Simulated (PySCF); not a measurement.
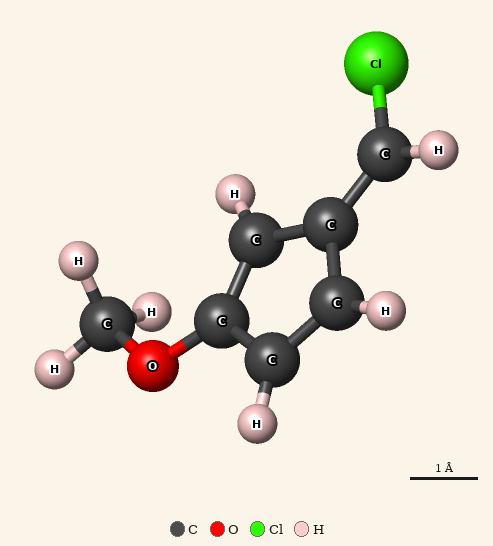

Fig. 1: The structure as given in the input (ball-and-stick view, seen at a tilt). Bond lengths as drawn: C–C 1.34 to 1.46 Å, C–Cl 1.71 Å, C–H 1.07 to 1.09 Å and C–O 1.35 to 1.41 Å.

C7H7ClO: spin–spin coupling calculation

System: C7H7ClO.
Method: PBE0/MINI indirect spin-spin coupling, non-relativistic, gas phase (PySCF 2.14.0).

The geometry comes from this level: GFN2-xTB. It belongs to a series of runs on one base structure; here: PBE0/MINI; guess atom.

Log:
```
final grid: 139016 points
cycle   1  E = -800.7682316002  dE =  2.971e+00  |g| = 3.195e-01  |ddm| = 6.315e+00
cycle   2  E = -800.7526093506  dE =  1.562e-02  |g| = 3.976e-01  |ddm| = 1.195e+00
cycle   3  E = -800.8045775189  dE = -5.197e-02  |g| = 7.332e-02  |ddm| = 7.234e-01
cycle   4  E = -800.8059909625  dE = -1.413e-03  |g| = 3.953e-02  |ddm| = 1.922e-01
cycle   5  E = -800.8065071470  dE = -5.162e-04  |g| = 1.341e-02  |ddm| = 8.148e-02
cycle   6  E = -800.8065652407  dE = -5.809e-05  |g| = 1.665e-03  |ddm| = 2.260e-02
cycle   7  E = -800.8065660935  dE = -8.528e-07  |g| = 6.294e-04  |ddm| = 3.820e-03
cycle   8  E = -800.8065662255  dE = -1.320e-07  |g| = 7.087e-05  |ddm| = 1.066e-03
cycle   9  E = -800.8065662269  dE = -1.381e-09  |g| = 4.938e-05  |ddm| = 2.017e-04
cycle  10  E = -800.8065662277  dE = -7.788e-10  |g| = 8.812e-06  |ddm| = 8.408e-05
converged SCF energy = -800.8065662277

Indirect spin-spin couplings (Hz)
  i      j    bonds     total        FC       PSO       DSO        SD
  0 C    9 H    1     77.317    76.515    -0.133     0.935         -
  0 C   10 H    1     75.446    74.713    -0.264     0.997         -
  0 C   11 H    1     75.433    74.701    -0.264     0.997         -
  0 C   12 H    4      0.300     0.117    -0.076     0.259         -
  0 C   15 H    4     -0.514    -0.204     0.009    -0.319         -
  1 O    9 H    2     -7.765    -7.028    -0.753     0.016         -
  1 O   10 H    2     -0.585    -0.270    -0.375     0.059         -
  1 O   11 H    2     -0.587    -0.272    -0.374     0.059         -
  1 O   12 H    3      0.735    -0.105     0.794     0.046         -
  1 O   13 H    5      0.692     0.695    -0.134     0.131         -
  1 O   14 H    4     -0.747    -0.961     0.038     0.177         -
  1 O   15 H    3      0.583     0.663    -0.034    -0.046         -
  2 C    9 H    3      4.784     5.316    -0.027    -0.505         -
  2 C   10 H    3     -0.243    -0.103    -0.213     0.072         -
  2 C   11 H    3     -0.237    -0.098    -0.212     0.073         -
  2 C   12 H    2     -3.543    -2.276    -1.096    -0.171         -
  2 C   13 H    4     -1.164    -0.977     0.072    -0.259         -
  2 C   14 H    3      6.236     6.668    -0.028    -0.404         -
  2 C   15 H    2     -1.699    -1.287    -0.332    -0.080         -
  3 C    9 H    4     -0.430    -0.063    -0.061    -0.306         -
  3 C   10 H    4      1.346     1.188    -0.101     0.259         -
  3 C   11 H    4      1.346     1.188    -0.101     0.260         -
  3 C   12 H    1    100.376    98.802     0.156     1.418         -
  3 C   13 H    3      4.820     5.237    -0.047    -0.371         -
  3 C   14 H    3      0.122     0.681    -0.110    -0.449         -
  3 C   15 H    3      1.828     2.413    -0.108    -0.478         -
  4 C    9 H    5     -0.218    -0.010     0.045    -0.253         -
  4 C   10 H    5     -0.793    -0.750     0.033    -0.075         -
  4 C   11 H    5     -0.793    -0.750     0.033    -0.075         -
  4 C   12 H    2     -1.378    -0.800    -0.518    -0.061         -
  4 C   13 H    2     -3.614    -2.165    -1.297    -0.152         -
  4 C   14 H    2     -0.453     0.108    -0.429    -0.132         -
  4 C   15 H    3      6.075     6.497    -0.006    -0.417         -
  5 C    9 H    6     -0.200    -0.024     0.023    -0.199         -
  5 C   10 H    6      1.085     1.181    -0.013    -0.083         -
  5 C   11 H    6      1.086     1.182    -0.013    -0.083         -
  5 C   12 H    3      1.802     2.078    -0.301     0.025         -
  5 C   13 H    1    102.347   101.680    -0.605     1.272         -
  5 C   14 H    3      0.648     0.686    -0.107     0.069         -
  5 C   15 H    4     -0.807    -0.564     0.069    -0.313         -
  7 C   10 H    5     -0.397    -0.152    -0.037    -0.207         -
  7 C   11 H    5     -0.397    -0.152    -0.038    -0.207         -
  7 C   12 H    3      1.363     1.913    -0.105    -0.444         -
  7 C   13 H    3      2.345     2.236    -0.031     0.140         -
  7 C   14 H    1    100.123    99.082    -0.145     1.187         -
  7 C   15 H    2     -4.309    -2.456    -1.462    -0.391         -
  8 C    9 H    4     -0.385    -0.124     0.027    -0.289         -
  8 C   10 H    4     -0.407    -0.175     0.004    -0.236         -
  8 C   11 H    4     -0.407    -0.175     0.004    -0.236         -
  8 C   12 H    3      3.859     4.429    -0.103    -0.466         -
  8 C   13 H    4     -1.051    -0.853     0.046    -0.244         -
  8 C   14 H    2     -3.780    -1.918    -1.478    -0.384         -
  8 C   15 H    1     97.080    95.957    -0.070     1.194         -
  9 H   10 H    2     -8.560    -7.093     0.530    -1.997         -
  9 H   11 H    2     -8.565    -7.098     0.529    -1.996         -
  9 H   12 H    5     -0.865    -0.056     0.166    -0.975         -
  9 H   13 H    7     -0.686     0.008     0.149    -0.843         -
  9 H   14 H    6     -0.789     0.074     0.167    -1.030         -
  9 H   15 H    5     -0.701     0.011     0.104    -0.817         -
 10 H   11 H    2     -7.916    -6.638     0.482    -1.760         -
 10 H   12 H    5      0.688    -0.688    -0.373     1.750         -
 10 H   13 H    7     -0.953    -0.385     0.120    -0.687         -
 10 H   14 H    6     -0.737     0.062     0.169    -0.969         -
 10 H   15 H    5     -0.873     0.037     0.181    -1.091         -
 11 H   12 H    5      0.689    -0.690    -0.374     1.753         -
 11 H   13 H    7     -0.953    -0.385     0.120    -0.687         -
 11 H   14 H    6     -0.737     0.063     0.169    -0.969         -
 11 H   15 H    5     -0.870     0.037     0.181    -1.088         -
 12 H   13 H    4     -2.065    -0.677     0.177    -1.565         -
 12 H   14 H    4     -0.788     0.767     0.310    -1.866         -
 12 H   15 H    4     -1.169     0.480     0.284    -1.933         -
 13 H   14 H    4      0.831    -0.102    -0.277     1.210         -
 13 H   15 H    5     -0.419     0.385     0.169    -0.972         -
 14 H   15 H    3      2.058     3.108    -0.194    -0.857         -
```

This output came from the following input.

The input:
```
{"job": {"kind": "j", "xc": "PBE0", "basis": "MINI", "scf": {"guess": "atom"}}, "charge": 0, "multiplicity": 1}
C      2.778237     0.163069     0.155239
O      1.862587    -0.865210     0.453271
C      0.561691    -0.584659     0.252076
C     -0.048135     0.539467    -0.195953
C     -1.473729     0.284105    -0.214404
C     -2.475224     1.095869    -0.582010
Cl    -2.237699     2.693472    -1.135369
C     -1.659417    -1.088331     0.261156
C     -0.451026    -1.602029     0.536607
H      3.767605    -0.235451     0.373146
H      2.592301     1.046692     0.773760
H      2.719937     0.447767    -0.899974
H      0.395172     1.468467    -0.495353
H     -3.510576     0.790942    -0.553378
H     -2.616767    -1.562881     0.357499
H     -0.212555    -2.582347     0.902277
```

The first line tells a small driver script what to run in PySCF; the rest is the geometry in Å.

Run as:
```bash
OMP_NUM_THREADS=1 python <driver script> task.json out
```

Key numbers:

| quantity | value |
| --- | --- |
| outcome | converged |
| total energy | −800.806566 hartree |
| HOMO | −7.94 eV |
| LUMO | −3.76 eV |
| dipole moment | 0.74 D |
| hardware | 1 CPU thread, shared host |
| wall time | 4.4 s |
| peak memory | 0.59 GiB |

Remarks:

Settings chosen away from the usual ones: PBE0/MINI; guess atom.

Hardware used: one thread of Arm Neoverse V2. The machine was shared with other jobs.
